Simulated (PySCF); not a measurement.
# HIO: NMR shieldings, spin-spin couplings, relativistic core levels

Aim: compute the NMR shieldings, spin-spin couplings, relativistic core levels of HIO (`OI`).

Computed with PySCF 2.14.0 and routines of our own; the level stands in each step. Atoms count from 0.

### Step 1. The system as given

3 atoms, charge 0, multiplicity 1; geometry from: GFN2-xTB.

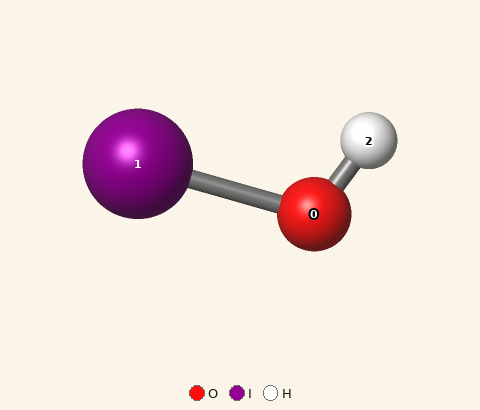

The starting geometry (oxygen red, iodine purple, hydrogen white).

### Step 2. Geometry optimisation at PBE0-D3(BJ)/def2-SVP

What the job is given:

```
{"job": {"xc": "PBE0", "basis": "def2-SVP", "d3": "d3bj", "grid": 1, "maxiter": 30, "shake": 0.01, "kind": "geom"}, "charge": 0, "multiplicity": 1}
O     -0.423430     0.426210     0.001560
I      1.432090    -0.116270    -0.013360
H     -1.002650    -0.344880    -0.007380
```

Started as:

```
$ OMP_NUM_THREADS=1 python heavy_run.py task.json out
```

This one command runs all jobs of the session in turn.

The program printed:

```text
step   0  E = -373.34781604  max force = 0.034471
step   1  E = -373.35053151  max force = 0.012073
step   2  E = -373.35081173  max force = 0.001409
step   3  E = -373.35082922  max force = 0.000405
step   4  E = -373.35083132  max force = 0.000125
optimisation converged
```

Wall time 3.4 s (1 thread of Intel Xeon 6975P-C, shared host); peak memory 0.26 GiB.

The steps of the relaxation:

```tsv
step	energy from step 0 (eV)	largest force component (eV/Å)
0	0.0000	1.7726
1	-0.0739	0.6208
2	-0.0815	0.0725
3	-0.0820	0.0208
4	-0.0820	0.0064
```

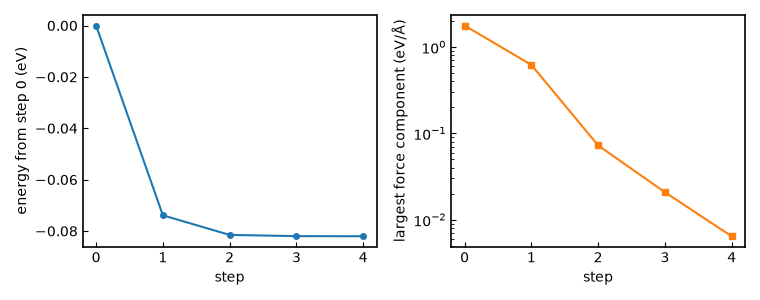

Energy and largest force along the relaxation.

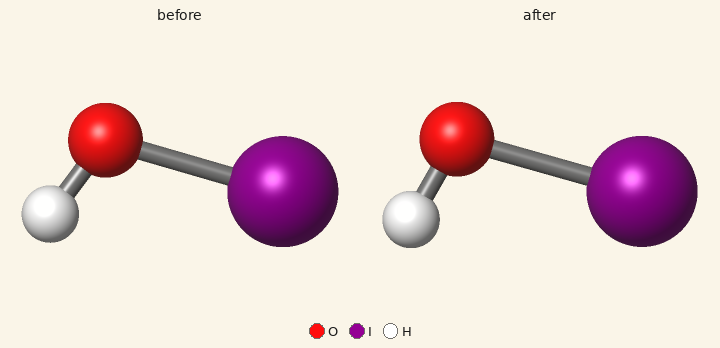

The geometry before (left) and after (right).

Distances of close pairs at the start and the end, largest changes first:

```tsv
bond	before (Å)	after (Å)	change (Å)
O0–I1	1.933	2.015	+0.081
O0–H2	0.964	0.968	+0.003
```

The next job starts from the end point, and lists it.

```tsv
at the end point	value
point group (found at 0.08 Å tolerance)	Cs
rotational constants (GHz, main isotopes)	613.1, 8.178, 8.070
dipole moment (D)	1.67
```

### Step 3. NMR shieldings: PBE0/pcJ-1 I:dyall-v2z, spin–orbit

What the job is given:

```
{"job": {"kind": "hnmr", "xc": "PBE0", "basis": {"default": "pcJ-1", "I": "dyall-v2z"}, "rel": "so"}, "charge": 0, "multiplicity": 1}
O     -0.423294     0.543912     0.106861
I      1.514334    -0.007317     0.086562
H     -0.904047    -0.295738     0.079610
```

With the program's defaults for keys left out, this is: PBE0/pcJ-1 I:dyall-v2z GIAO NMR shielding, X2C with spin-orbit coupling, screened-nuclear two-electron part, Gaussian nuclei, gas phase.

The program printed:

```text
spin-free SCF
coarse grid: 15680 points
cycle   1  E = -7191.0287564515  dE = -1.742e-01  |g| = 6.251e-01  |ddm| = 1.728e+00
cycle   2  E = -7190.8350746605  dE =  1.937e-01  |g| = 1.122e+00  |ddm| = 1.065e+00
cycle   3  E = -7191.0910892757  dE = -2.560e-01  |g| = 1.237e-01  |ddm| = 8.291e-01
cycle   4  E = -7191.0941253850  dE = -3.036e-03  |g| = 3.805e-02  |ddm| = 1.321e-01
cycle   5  E = -7191.0942616373  dE = -1.363e-04  |g| = 5.927e-03  |ddm| = 2.598e-02
cycle   6  E = -7191.0942669236  dE = -5.286e-06  |g| = 6.831e-04  |ddm| = 4.295e-03
final grid: 30624 points
cycle   7  E = -7191.0950266346  dE = -3.866e-06  |g| = 3.426e-03  |ddm| = 1.254e-03
cycle   8  E = -7191.0950266508  dE = -1.624e-08  |g| = 4.529e-04  |ddm| = 8.073e-04
cycle   9  E = -7191.0950266465  dE =  4.316e-09  |g| = 5.010e-04  |ddm| = 6.553e-04
cycle  10  E = -7191.0950266781  dE = -3.158e-08  |g| = 1.434e-04  |ddm| = 3.588e-04
cycle  11  E = -7191.0950266827  dE = -4.593e-09  |g| = 7.890e-06  |ddm| = 1.113e-04
converged SCF energy = -7191.0950266827
two-component SCF
cycle   1  E = -7190.1621895615  dE = -7.190e+03  |FDS-SDF| = 1.219e+02
cycle   2  E = -7192.3299377243  dE = -2.168e+00  |FDS-SDF| = 3.997e-01
cycle   3  E = -7192.3313319610  dE = -1.394e-03  |FDS-SDF| = 1.794e-02
cycle   4  E = -7192.3316077402  dE = -2.758e-04  |FDS-SDF| = 9.776e-03
cycle   5  E = -7192.3316811066  dE = -7.337e-05  |FDS-SDF| = 4.944e-03
cycle   6  E = -7192.3317422775  dE = -6.117e-05  |FDS-SDF| = 2.203e-03
cycle   7  E = -7192.3317475761  dE = -5.299e-06  |FDS-SDF| = 1.457e-03
cycle   8  E = -7192.3317486336  dE = -1.058e-06  |FDS-SDF| = 4.178e-04
cycle   9  E = -7192.3317489508  dE = -3.172e-07  |FDS-SDF| = 1.561e-04
cycle  10  E = -7192.3317490195  dE = -6.868e-08  |FDS-SDF| = 4.381e-05
cycle  11  E = -7192.3317490240  dE = -4.552e-09  |FDS-SDF| = 1.912e-05
converged, E = -7192.3317490240

Field gradients (au) and densities at the nuclei (bohr^-3)
atom        Vxx        Vyy        Vzz        centre      nuclear mean
  0 O      0.3435     1.9734    -2.3169        311.417        311.406
  1 I     -9.0331    -9.2947    18.3278     246060.578     238254.528
  2 H     -0.1818    -0.2607     0.4425          0.461          0.461
without picture change
  1 I                           19.8847                    537975.340

Core orbital energies (eV)
atom   shell        mean    spread
  1 I  1s       -33019.656   0.000
  1 I  2s        -5126.991   0.000
  1 I  3s        -1045.981   0.000
  1 I  4s         -188.423   0.000
  1 I  5s          -20.079   0.000
  1 I  2p1/2     -4806.817   0.000
  1 I  2p3/2     -4508.627   0.054
  1 I  3p1/2      -913.470   0.000
  1 I  3p3/2      -856.769   0.157
  1 I  4p1/2      -141.615   0.000
  1 I  4p3/2      -130.513   0.371
  1 I  3d3/2      -624.044   0.159
  1 I  3d5/2      -612.280   0.206
  1 I  4d3/2       -54.830   0.449
  1 I  4d5/2       -53.049   0.606

Shielding tensors (ppm)
atom      isotropic    diamagn.    paramagn.     s11        s22        s33       span
  0 O       472.77      385.90       86.87     292.93     389.89     735.50     442.57
  1 I      2196.73     5083.88    -2887.16     -46.93     903.31    5733.80    5780.73
  2 H        34.33       29.78        4.55       9.73      35.72      57.54      47.81
```

It took 24 s on 1 thread of Intel Xeon 6975P-C, shared host; peak memory 0.87 GiB.

In short:

```tsv
quantity	value
energy from spin-orbit coupling	-1.2367 Eh
```

### Step 4. Spin-spin couplings: PBE0/pcJ-1 I:dyall-v2z, spin–orbit

What the job is given:

```
{"job": {"kind": "hj", "xc": "PBE0", "basis": {"default": "pcJ-1", "I": "dyall-v2z"}, "rel": "so", "atoms": [1]}, "charge": 0, "multiplicity": 1}
O     -0.423294     0.543912     0.106861
I      1.514334    -0.007317     0.086562
H     -0.904047    -0.295738     0.079610
```

With the program's defaults for keys left out, this is: PBE0/pcJ-1 I:dyall-v2z indirect spin-spin coupling, X2C with spin-orbit coupling, screened-nuclear two-electron part, Gaussian nuclei, gas phase.

The program printed:

```text
spin-free SCF
coarse grid: 15680 points
cycle   1  E = -7191.0287564515  dE = -1.742e-01  |g| = 6.251e-01  |ddm| = 1.728e+00
cycle   2  E = -7190.8350746605  dE =  1.937e-01  |g| = 1.122e+00  |ddm| = 1.065e+00
cycle   3  E = -7191.0910892757  dE = -2.560e-01  |g| = 1.237e-01  |ddm| = 8.291e-01
cycle   4  E = -7191.0941253850  dE = -3.036e-03  |g| = 3.805e-02  |ddm| = 1.321e-01
cycle   5  E = -7191.0942616373  dE = -1.363e-04  |g| = 5.927e-03  |ddm| = 2.598e-02
cycle   6  E = -7191.0942669236  dE = -5.286e-06  |g| = 6.831e-04  |ddm| = 4.295e-03
final grid: 30624 points
cycle   7  E = -7191.0950266346  dE = -3.866e-06  |g| = 3.426e-03  |ddm| = 1.254e-03
cycle   8  E = -7191.0950266508  dE = -1.624e-08  |g| = 4.529e-04  |ddm| = 8.073e-04
cycle   9  E = -7191.0950266465  dE =  4.316e-09  |g| = 5.010e-04  |ddm| = 6.553e-04
cycle  10  E = -7191.0950266781  dE = -3.158e-08  |g| = 1.434e-04  |ddm| = 3.588e-04
cycle  11  E = -7191.0950266827  dE = -4.593e-09  |g| = 7.890e-06  |ddm| = 1.113e-04
converged SCF energy = -7191.0950266827
two-component SCF
cycle   1  E = -7190.1621895615  dE = -7.190e+03  |FDS-SDF| = 1.219e+02
cycle   2  E = -7192.3299377243  dE = -2.168e+00  |FDS-SDF| = 3.997e-01
cycle   3  E = -7192.3313319610  dE = -1.394e-03  |FDS-SDF| = 1.794e-02
cycle   4  E = -7192.3316077402  dE = -2.758e-04  |FDS-SDF| = 9.776e-03
cycle   5  E = -7192.3316811066  dE = -7.337e-05  |FDS-SDF| = 4.944e-03
cycle   6  E = -7192.3317422775  dE = -6.117e-05  |FDS-SDF| = 2.203e-03
cycle   7  E = -7192.3317475761  dE = -5.299e-06  |FDS-SDF| = 1.457e-03
cycle   8  E = -7192.3317486336  dE = -1.058e-06  |FDS-SDF| = 4.178e-04
cycle   9  E = -7192.3317489508  dE = -3.172e-07  |FDS-SDF| = 1.561e-04
cycle  10  E = -7192.3317490195  dE = -6.868e-08  |FDS-SDF| = 4.381e-05
cycle  11  E = -7192.3317490240  dE = -4.552e-09  |FDS-SDF| = 1.912e-05
converged, E = -7192.3317490240

Indirect spin-spin couplings
  i        j     bonds      J/Hz   K/1e19 T2/J   anisotropy/Hz
  1 127I    0  17O    1     -446.95     1361.87       655.0
  1 127I    2   1H    2       51.10       21.12       128.9
```

Run time: 19 s. Hardware: 1 thread of Intel Xeon 6975P-C, shared host; peak memory 0.58 GiB.

Key values:

```tsv
quantity	value
energy from spin-orbit coupling	-1.2367 Eh
```

### Step 5. Relativistic core levels: PBE0/pcJ-1 I:dyall-v2z, spin–orbit

What the job is given:

```
{"job": {"kind": "hxps", "xc": "PBE0", "basis": {"default": "pcJ-1", "I": "dyall-v2z"}, "rel": "so", "holes": [[1, "3d"], [1, "4d"]]}, "charge": 0, "multiplicity": 1}
O     -0.423294     0.543912     0.106861
I      1.514334    -0.007317     0.086562
H     -0.904047    -0.295738     0.079610
```

With the program's defaults for keys left out, this is: PBE0/pcJ-1 I:dyall-v2z core ionisation, delta-SCF with one localised hole, X2C with spin-orbit coupling, screened-nuclear two-electron part, Gaussian nuclei, gas phase.

The program printed:

```text
spin-free SCF
coarse grid: 15680 points
cycle   1  E = -7191.0287564515  dE = -1.742e-01  |g| = 6.251e-01  |ddm| = 1.728e+00
cycle   2  E = -7190.8350746605  dE =  1.937e-01  |g| = 1.122e+00  |ddm| = 1.065e+00
cycle   3  E = -7191.0910892757  dE = -2.560e-01  |g| = 1.237e-01  |ddm| = 8.291e-01
cycle   4  E = -7191.0941253850  dE = -3.036e-03  |g| = 3.805e-02  |ddm| = 1.321e-01
cycle   5  E = -7191.0942616373  dE = -1.363e-04  |g| = 5.927e-03  |ddm| = 2.598e-02
cycle   6  E = -7191.0942669236  dE = -5.286e-06  |g| = 6.831e-04  |ddm| = 4.295e-03
final grid: 30624 points
cycle   7  E = -7191.0950266346  dE = -3.866e-06  |g| = 3.426e-03  |ddm| = 1.254e-03
cycle   8  E = -7191.0950266508  dE = -1.624e-08  |g| = 4.529e-04  |ddm| = 8.073e-04
cycle   9  E = -7191.0950266465  dE =  4.316e-09  |g| = 5.010e-04  |ddm| = 6.553e-04
cycle  10  E = -7191.0950266781  dE = -3.158e-08  |g| = 1.434e-04  |ddm| = 3.588e-04
cycle  11  E = -7191.0950266827  dE = -4.593e-09  |g| = 7.890e-06  |ddm| = 1.113e-04
converged SCF energy = -7191.0950266827
two-component SCF
cycle   1  E = -7190.1621895615  dE = -7.190e+03  |FDS-SDF| = 1.219e+02
cycle   2  E = -7192.3299377243  dE = -2.168e+00  |FDS-SDF| = 3.997e-01
cycle   3  E = -7192.3313319610  dE = -1.394e-03  |FDS-SDF| = 1.794e-02
cycle   4  E = -7192.3316077402  dE = -2.758e-04  |FDS-SDF| = 9.776e-03
cycle   5  E = -7192.3316811066  dE = -7.337e-05  |FDS-SDF| = 4.944e-03
cycle   6  E = -7192.3317422775  dE = -6.117e-05  |FDS-SDF| = 2.203e-03
cycle   7  E = -7192.3317475761  dE = -5.299e-06  |FDS-SDF| = 1.457e-03
cycle   8  E = -7192.3317486336  dE = -1.058e-06  |FDS-SDF| = 4.178e-04
cycle   9  E = -7192.3317489508  dE = -3.172e-07  |FDS-SDF| = 1.561e-04
cycle  10  E = -7192.3317490195  dE = -6.868e-08  |FDS-SDF| = 4.381e-05
cycle  11  E = -7192.3317490240  dE = -4.552e-09  |FDS-SDF| = 1.912e-05
converged, E = -7192.3317490240

Field gradients (au) and densities at the nuclei (bohr^-3)
atom        Vxx        Vyy        Vzz        centre      nuclear mean
  0 O      0.3435     1.9734    -2.3169        311.417        311.406
  1 I     -9.0331    -9.2947    18.3278     246060.578     238254.528
  2 H     -0.1818    -0.2607     0.4425          0.461          0.461
without picture change
  1 I                           19.8847                    537975.340

Core orbital energies (eV)
atom   shell        mean    spread
  1 I  1s       -33019.656   0.000
  1 I  2s        -5126.991   0.000
  1 I  3s        -1045.981   0.000
  1 I  4s         -188.423   0.000
  1 I  5s          -20.079   0.000
  1 I  2p1/2     -4806.817   0.000
  1 I  2p3/2     -4508.627   0.054
  1 I  3p1/2      -913.470   0.000
  1 I  3p3/2      -856.769   0.157
  1 I  4p1/2      -141.615   0.000
  1 I  4p3/2      -130.513   0.371
  1 I  3d3/2      -624.044   0.159
  1 I  3d5/2      -612.280   0.206
  1 I  4d3/2       -54.830   0.449
  1 I  4d5/2       -53.049   0.606

hole in 3d5/2 of atom 1
cycle   1  E = -7168.6717712368  dE = -7.169e+03  |FDS-SDF| = 4.789e+00
cycle   2  E = -7168.8815478267  dE = -2.098e-01  |FDS-SDF| = 3.502e+00
cycle   3  E = -7169.3095640022  dE = -4.280e-01  |FDS-SDF| = 4.973e-01
cycle   4  E = -7169.3411465282  dE = -3.158e-02  |FDS-SDF| = 2.648e-01
cycle   5  E = -7169.3542316210  dE = -1.309e-02  |FDS-SDF| = 1.341e-02
cycle   6  E = -7169.3542542644  dE = -2.264e-05  |FDS-SDF| = 2.800e-03
cycle   7  E = -7169.3542563260  dE = -2.062e-06  |FDS-SDF| = 6.721e-04
cycle   8  E = -7169.3542568758  dE = -5.498e-07  |FDS-SDF| = 4.085e-04
cycle   9  E = -7169.3542573435  dE = -4.677e-07  |FDS-SDF| = 2.578e-04
cycle  10  E = -7169.3542576014  dE = -2.579e-07  |FDS-SDF| = 9.933e-05
cycle  11  E = -7169.3542576284  dE = -2.702e-08  |FDS-SDF| = 4.376e-05
converged, E = -7169.3542576284
hole in 4d5/2 of atom 1
cycle   1  E = -7190.0172316598  dE = -7.190e+03  |FDS-SDF| = 1.253e+00
cycle   2  E = -7190.0718044547  dE = -5.457e-02  |FDS-SDF| = 1.299e+00
cycle   3  E = -7190.2007413764  dE = -1.289e-01  |FDS-SDF| = 2.452e-01
cycle   4  E = -7190.2081733771  dE = -7.432e-03  |FDS-SDF| = 1.124e-01
cycle   5  E = -7190.2105455149  dE = -2.372e-03  |FDS-SDF| = 6.178e-03
cycle   6  E = -7190.2105609411  dE = -1.543e-05  |FDS-SDF| = 1.847e-03
cycle   7  E = -7190.2105664030  dE = -5.462e-06  |FDS-SDF| = 1.224e-03
cycle   8  E = -7190.2105709611  dE = -4.558e-06  |FDS-SDF| = 7.094e-04
cycle   9  E = -7190.2105727191  dE = -1.758e-06  |FDS-SDF| = 2.862e-04
cycle  10  E = -7190.2105729519  dE = -2.328e-07  |FDS-SDF| = 1.173e-04
cycle  11  E = -7190.2105729928  dE = -4.087e-08  |FDS-SDF| = 5.984e-05
converged, E = -7190.2105729928

Core binding energies (eV)
atom   line    delta-SCF   -orbital   splitting
  1 I  3d5/2     625.191     612.28    11.764
  1 I  4d5/2      57.583      53.05      1.78
```

Wall time 20 s (1 thread of Intel Xeon 6975P-C, shared host); peak memory 0.66 GiB.

From this job:

```tsv
quantity	value
energy from spin-orbit coupling	-1.2367 Eh
```

[end of part 1 of 2]
